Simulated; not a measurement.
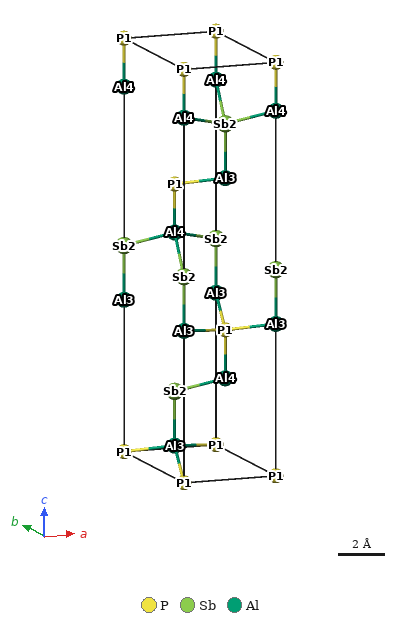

*The structure (ball-and-stick view of the cell 3 times as large as that of the calculation, set on its symmetry axes, seen at an oblique angle; atoms are numbered from 1 in the order of the input). An atom can appear more than once, as a periodic image.*

# Single-point calculation, with input and output: Al2SbP

System: Al2SbP (R3m, 4 atoms in the cell).
Method: DFT, r2SCAN, plane waves, PAW, no spin polarisation.

The structure was built on a prototype by a generator; it need not be a known phase. Some settings of this run were made unusual or wrong on purpose. The geometry comes from this level: r2SCAN. Figures and captions count atoms from 1; the log counts them from 0 in places.

## Input file
```yaml
crystal:
  lattice:
    - [2.0576869765, 1.1880061298, 6.7522746944]
    - [-2.0576869765, 1.1880061298, 6.7522746944]
    - [0.0, -2.3760122596, 6.7522746944]
  atoms:
    - { symbol: P, position: [-0.0003805694, -0.0003805694, -0.0003805694] }
    - { symbol: Sb, position: [0.5011473107, 0.5011473107, 0.5011473107] }
    - { symbol: Al, position: [0.6323879953, 0.6323879953, 0.6323879953] }
    - { symbol: Al, position: [0.1168452634, 0.1168452634, 0.1168452634] }
kpoints:
  mp_grid: { grid: [4, 4, 4] }
hamiltonian:
  xc: r2scan
scf:
  occupations: { method: fixed }
output:
  optics:
    e_range: [2, 20]
    de: 0.1
    sigma: 5
    scissors: 0.6
    scheme: gaussian
    bands: scf
```

Hardware: 4 threads of Arm Neoverse V2, 24 GiB of memory available, shared host.

Launched with:
```bash
dft run input.yaml --threads 4 --pin off --max-ram 3686MiB --backend cpu --events-out ev --progress --plain --runs-dir out
```

## What the program printed
```
basis.fft_grid_basis auto: the FFT boxes are laid along the combinations [[1, 0, -1], [0, 1, -1], [0, 0, 1]] of the cell's own vectors, 4.115, 4.115 and 7.158 Å long. The dense box has 32×32×54 points. Along the cell's own vectors, as sized, it would have 54×54×54, 2.85 times as many. Of the 6 symmetry operations that the crystal satisfies within crystal.symmetry.tolerance (time reversal apart; of a slab, those that keep its plane) the dense box along the cell's own vectors carries 6, and the one as laid loses 4 of those. basis.fft_grid_basis: typed keeps the cell's own vectors: state it where this run's energies or levels are differenced outside the engine with another run's, or held beside a run that keeps those vectors.
Engine: dft, aarch64-unknown-linux-gnu
Pseudopotentials: kind: paw
Pseudopotential: P, paw, valence charge 5, recommended cutoff 500 eV (meta_gga), P.paw
Pseudopotential: Sb, paw, valence charge 15, recommended cutoff 500 eV (meta_gga), Sb.paw
Pseudopotential: Al, paw, valence charge 3, recommended cutoff 500 eV (meta_gga), Al.paw
Functional definition: r2SCAN
  parameter k0 = 0.174
  parameter k1 = 0.065
  parameter a1 = 4.9479
  exchange = r2scan_x(k0 = k0, k1 = k1, a1 = a1)
  correlation = r2scan_c
Crystal: 4 atoms, lattice volume = 99.037 Å³
Basis set: ecut = 500 eV, 2491 PW (Γ), FFT grids on a1−a3, a2−a3, a3, exchange–correlation on 128×128×216 points (64 copies of the dense FFT grid, shifted against one another)
Bands: 17, of which v1, the nominal top of the filled ones, is band 13 counted from 1 (12 counted from 0)
Symmetry: 6 space group operations
Space group: R3m (ITA 160), of the structure as read, at distance tolerance 4.6e-5 Å
k-points: 13 of 64 (time reversal used)
Non-local potential: P, projectors of the file, l = 0: 2, l = 1: 2, l = 2: 2
Non-local potential: Sb, projectors of the file, l = 0: 2, l = 1: 2, l = 2: 2, l = 3: 2
Non-local potential: Al, projectors of the file, l = 0: 2, l = 1: 2, l = 2: 1
PAW form: soft (Blöchl's): semilocal exchange-correlation on the pseudo side does not see the compensation charge
PAW frozen core: P, regenerated for the run's functional (the file was generated under x = pbe(κ = 0.804, μ = 0.2195149727645171), c = pbe(β = 0.06672455060314922))
PAW frozen core: Sb, regenerated for the run's functional (the file was generated under x = pbe(κ = 0.804, μ = 0.2195149727645171), c = pbe(β = 0.06672455060314922))
PAW frozen core: Al, regenerated for the run's functional (the file was generated under x = pbe(κ = 0.804, μ = 0.2195149727645171), c = pbe(β = 0.06672455060314922))
PAW one-centre angular grid: P, 302 points (default); XC on 160 Gauss nodes
PAW one-centre angular grid: Sb, 590 points (default); XC on 160 Gauss nodes
PAW one-centre angular grid: Al, 302 points (default); XC on 160 Gauss nodes
Initial density: superposition of atomic densities (neutral atoms: chi_scale 0, normalization atom), corrected by the library's trained network
Initial wavefunctions: pseudopotential atomic-orbital guess
Functional: x = r2scan, c = r2scan; τ floored in thin density (d = 2e-4 eV/Å³)
SCF iter   1: F=—  HF=-8340.621032 eV  |F-HF|=—  |Δ(HF+E_count)|=         —  Δρ=4.32e-3  dr2=3.73e-2  dr2_τ=1.77e-2  ethr=1.77e-3  ⟨swp⟩=5.0  Hψ=1088  notcnv=0  defer=25
preconditioner: auto → Resta (q_TF=auto, 2.183 Å⁻¹)  ε∞=4.2  [insulator: Δε(μ)=0.972 eV  Ē_g=8.353 eV  n_scr=22 (ndim 8)  ℏωp=14.9 eV  f_vac=0.001  ε∞_Penn≈4.2]
SCF iter   2: F=—  HF=-8340.661771 eV  |F-HF|=—  |Δ(HF+E_count)|=   4.07e-2  Δρ=2.39e-3  dr2=1.04e-2  dr2_τ=8.14e-5  ethr=1.43e-4  ⟨swp⟩=3.5  Hψ=576  notcnv=0  defer=26
SCF iter   3: F=—  HF=-8340.659995 eV  |F-HF|=—  |Δ(HF+E_count)|=   1.78e-3  Δρ=7.62e-4  dr2=6.60e-4  dr2_τ=2.67e-5  ethr=4.01e-5  ⟨swp⟩=3.1  Hψ=338  notcnv=0  defer=26
SCF iter   4: F=—  HF=-8340.659963 eV  |F-HF|=—  |Δ(HF+E_count)|=   3.23e-5  Δρ=2.20e-4  dr2=4.90e-5  dr2_τ=8.15e-7  ethr=2.54e-6  ⟨swp⟩=3.1  Hψ=451  notcnv=0  defer=26
SCF iter   5: F=—  HF=-8340.659978 eV  |F-HF|=—  |Δ(HF+E_count)|=   1.49e-5  Δρ=5.39e-5  dr2=4.79e-6  dr2_τ=1.62e-7  ethr=1.88e-7  ⟨swp⟩=2.0  Hψ=300  notcnv=0  defer=26
SCF iter   6: F=—  HF=-8340.659972 eV  |F-HF|=—  |Δ(HF+E_count)|=   5.57e-6  Δρ=1.62e-5  dr2=2.88e-7  dr2_τ=1.08e-8  ethr=1.84e-8  ⟨swp⟩=2.0  Hψ=319  notcnv=0  defer=21
SCF iter   7: F=—  HF=-8340.659978 eV  |F-HF|=—  |Δ(HF+E_count)|=   6.37e-6  Δρ=2.72e-6  dr2=9.56e-9  dr2_τ=1.60e-10  ethr=1.11e-9  ⟨swp⟩=2.0  Hψ=390  notcnv=0  defer=18
SCF iter   8: F=—  HF=-8340.659978 eV  |F-HF|=—  |Δ(HF+E_count)|=   7.03e-9  Δρ=5.99e-7  dr2=4.14e-10  dr2_τ=1.26e-11  ethr=3.68e-11  ⟨swp⟩=2.0  Hψ=325  notcnv=0  defer=18
SCF iter   9: F=—  HF=-8340.659978 eV  |F-HF|=—  |Δ(HF+E_count)|=  1.27e-10  Δρ=1.16e-7  dr2=3.05e-11  dr2_τ=4.69e-13  ethr=1.59e-12  ⟨swp⟩=2.9  Hψ=404  notcnv=0  defer=18
SCF iter  10: F=-8340.659978 eV  HF=-8340.659978 eV  |F-HF|=0.00e0  |Δ(HF+E_count)|=  1.09e-11  Δρ=3.35e-8  dr2=2.01e-12  dr2_τ=5.11e-14  ethr=1.00e-12  ⟨swp⟩=8.2  Hψ=1151  notcnv=0
SCF 1 converged in 10 iterations: F = -8340.659978 eV  dr2 = 2.01e-12
  greatest PAW one-centre occupation: 0.993 electrons in one spin orbital (limit 2), on the Sb atom at site 1 (counted from 0), in its partial waves of l = 2
```

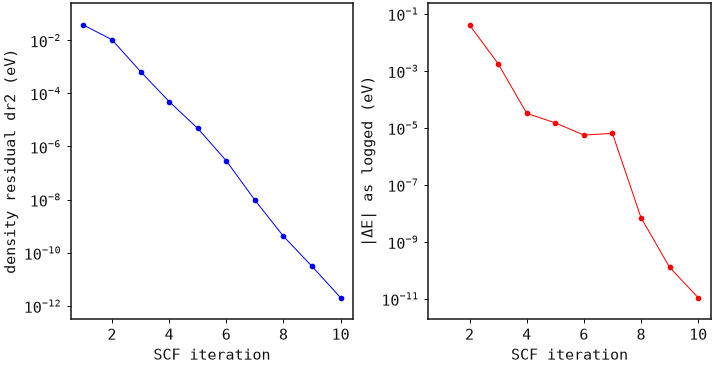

*Convergence of the self-consistent field: density residual dr2 and size of the energy change against the SCF iteration.*

The residual falls at every step.

```
Optics k sum: 0 of 13 k-points
Optics k sum: 1 of 13 k-points
Optics k sum: 2 of 13 k-points
Optics k sum: 3 of 13 k-points
Optics k sum: 4 of 13 k-points
Optics k sum: 5 of 13 k-points
Optics k sum: 6 of 13 k-points
Optics k sum: 7 of 13 k-points
Optics k sum: 8 of 13 k-points
Optics k sum: 9 of 13 k-points
Optics k sum: 10 of 13 k-points
Optics k sum: 11 of 13 k-points
Optics k sum: 12 of 13 k-points
Optics k sum: 13 of 13 k-points
Optics k sum: 0 of 13 k-points
Optics k sum: 1 of 13 k-points
Optics k sum: 2 of 13 k-points
Optics k sum: 3 of 13 k-points
Optics k sum: 4 of 13 k-points
Optics k sum: 5 of 13 k-points
Optics k sum: 6 of 13 k-points
Optics k sum: 7 of 13 k-points
Optics k sum: 8 of 13 k-points
Optics k sum: 9 of 13 k-points
Optics k sum: 10 of 13 k-points
Optics k sum: 11 of 13 k-points
Optics k sum: 12 of 13 k-points
Optics k sum: 13 of 13 k-points
NSCF: frozen V_eff on 1 k-points
NSCF: frozen V_eff on 1 k-points
NSCF: frozen V_eff on 1 k-points
SCF converged after 10 iterations
Free energy (F): -8340.659978 eV
Harris-Foulkes:  -8340.659978 eV  (|F-HF|=0.00e0)
Internal energy: -8340.659978 eV  (E = F + TS)
E sigma→0 (E₀):  -8340.659978 eV
Fermi energy:    6.213295 eV
--- Per-component energies (eV) ---
  E_band       = -211.119997
  E_kinetic    = 322.953368
  E_local      = -2226.918511  (includes V_loc(G=0)·N_el)
  E_nonlocal   = 417.276942
  E_hartree    = 1009.129413
  E_xc         = -258.811189
  E_vxc        = -229.095282  (∫ρ·V_xc dr)
  E_paw        = -6126.213571  (= ΣΔE_a)
  E_vpaw       = -525.682158  (= ΣTr[D̂ρ^β])
  E_aug_tail   = -0.000002  (compensation charges beyond the density's cutoff)
  E_vtau       = 12.086810  (kinetic-family band-sum trace: ∫τ·v_τ [+ j·A + Jᵃ·Aᵃ] dr)
  E_ewald      = -1478.371408
  E_core_change = 0.294979  (= ΣΔE_core)
  E_smearing   = -0.000000  (= −TS)
  E_closure    = -0.000000  (closes the sum)
  Σ components = -8340.659978   (vs F -8340.659978, Δ=0.00e0)
--- Band table (eV; the first three rows and the last of 13) ---
  k-point 0: bands = ["-22.6987", "-22.6878", "-22.6878", "-22.6535", "-22.6535", "-6.1434", "-4.2771", "-0.1091", "4.0901", "4.0901", "5.3920", "6.2133", "6.2133", "7.1031", "9.2247", "9.4899", "9.4899"]
  k-point 1: bands = ["-22.6963", "-22.6890", "-22.6864", "-22.6540", "-22.6499", "-5.6335", "-3.8675", "0.3039", "2.0103", "3.2093", "3.5854", "4.5910", "5.2164", "8.1146", "9.1005", "9.8548", "10.7333"]
  k-point 2: bands = ["-22.6950", "-22.6893", "-22.6855", "-22.6542", "-22.6460", "-4.8742", "-3.4305", "0.2216", "0.6899", "2.5556", "2.9395", "3.2039", "4.5676", "7.6878", "8.7306", "10.3869", "10.7617"]
  k-point 12: bands = ["-22.6987", "-22.6878", "-22.6878", "-22.6535", "-22.6535", "-5.8726", "-4.8779", "2.0105", "2.3225", "4.1380", "4.1380", "5.9932", "5.9932", "7.5456", "9.3356", "9.9673", "9.9673"]
```

## File optics_head.txt
```
# E[eV]	eps2_xx	eps2_yy	eps2_zz	eps2_xy	eps2_xz	eps2_yz	eps1_xx	eps1_yy	eps1_zz	eps1_xy	eps1_xz	eps1_yz	loss_summed_bands_xx	loss_summed_bands_yy	loss_summed_bands_zz
# format = dft-optics/6
# eps_inf(xx yy zz) = 7.319630 7.319630 7.719827
# eps_inf_bands = summed_by_request
# eps_inf_summed_bands(xx yy zz) = 7.319630 7.319630 7.719827
# k_sum = mesh_cells
# eps2_relative_error = 0.0040
# eps_inf_relative_error = 0.0080
# f_sum_n_eff(xx yy zz) = 10.669455 10.669455 11.276375 of n_electrons = 26.000000
# f_sum_n_eff_momentum_only(xx yy zz) = 9.640444 9.640444 10.015023
# loss_f_sum_n_eff(xx yy zz) = 12.005472 12.005472 12.685916
# perfect_screening_sum(xx yy zz) = 0.863381 0.863381 0.870463
# perfect_screening_sum_on_rows(xx yy zz) = 0.863381 0.863381 0.870463
# the maxima of the summed bands' own loss function (the loss_summed_bands columns) are measured between the rows too: peak_sampling_summed_bands says what part of their heights the rows count for, and missed_extrema_summed_bands lists those of which they count for under four fifths, the half width
# peak_sampling_summed_bands_xx(least_part_sampled least_sampled_at_ev n_extrema n_missed) = 9.933098e-1 16.045529813233024 1 0
# peak_sampling_summed_bands_yy(least_part_sampled least_sampled_at_ev n_extrema n_missed) = 9.933098e-1 16.045529813233014 1 0
# peak_sampling_summed_bands_zz(least_part_sampled least_sampled_at_ev n_extrema n_missed) = 9.962436e-1 16.329818972390353 1 0
# n_bands = 17
# the loss_summed_bands columns' heights are not shown to be converged in n_bands (the SCF's count)
# valid_up_to_ev = 0.000000
# loss_band_truncation_warned_of = loss_summed_bands_xx loss_summed_bands_yy loss_summed_bands_zz
# least_direct_gap_ev = 8.898467e-1 at k(fractional) = 0.000000 0.000000 0.000000, k_point = 0, channel = 0, bands = 12 13 (counted from 0)
# evaluated_top_ev = 60.300000
# all_electron_strengths = true
```

## What the run reported

```tsv
quantity	value
outcome	converged
space group (tolerance 0.01 Å)	R3m (160)
electrons treated	26
free energy	−8340.6600 eV
Fermi energy	6.213 eV
gap on the k-point mesh	0.87 eV
wall time	11 s (CPU time 43 s)
peak memory	0.63 GiB
```

Some settings of this run were drawn to be unusual or wrong. It converged; results that depend on the unusual settings are not reference values.
